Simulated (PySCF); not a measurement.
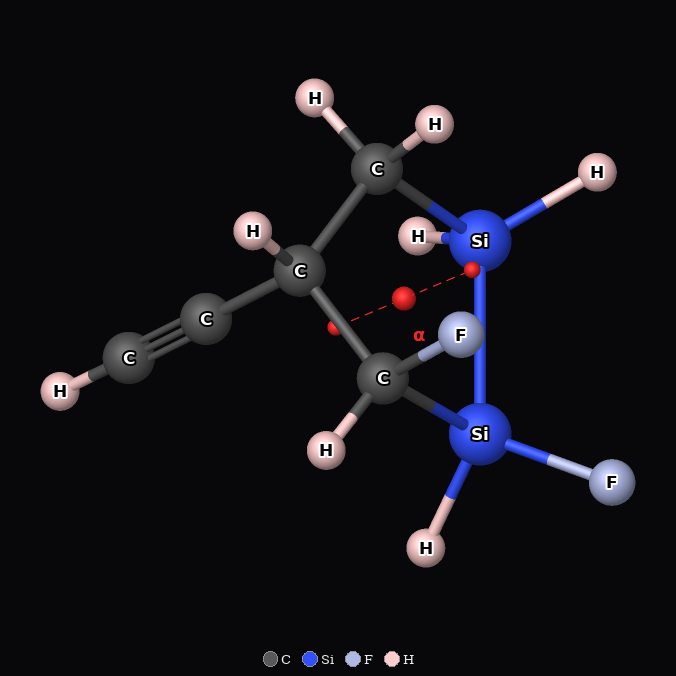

The small points mark where nucleus-independent chemical shifts (NICS) were computed: at the centre of each lettered ring and 1 Å above and below it. The geometry was computed by an optimisation with GFN2-xTB. No frequency run is at hand to confirm it as a minimum. Method: GIAO PBE0/pcSseg-1 NMR shielding, non-relativistic, gas phase (PySCF 2.14.0).

Give NICS(0), NICS(1) and the out-of-plane component NICS(1)zz for each ring (means of the two sides).

```json
{"ring": "α", "members": "C3Si2", "NICS(0)": "−3.2", "NICS(1)": "−3.6", "NICS(1)zz": "−3.4"}
```

Values in ppm.

Question. What do the values say about the ring currents?

Answer. Ring α: weak, as in a non-aromatic ring. NICS is one index among several.

The geometry is semi-empirical. Around Si such bond lengths and angles can be off by a tenth of an ångström or more and by several degrees, and values that hang on the shape move with them.

Timing: the PBE0/pcSseg-1 NMR shielding run behind this (17 atoms in its input) took 73 s of wall time on one thread of Arm Neoverse N1, with a peak memory of 0.92 GiB. The host was shared with other jobs, which can slow a run.
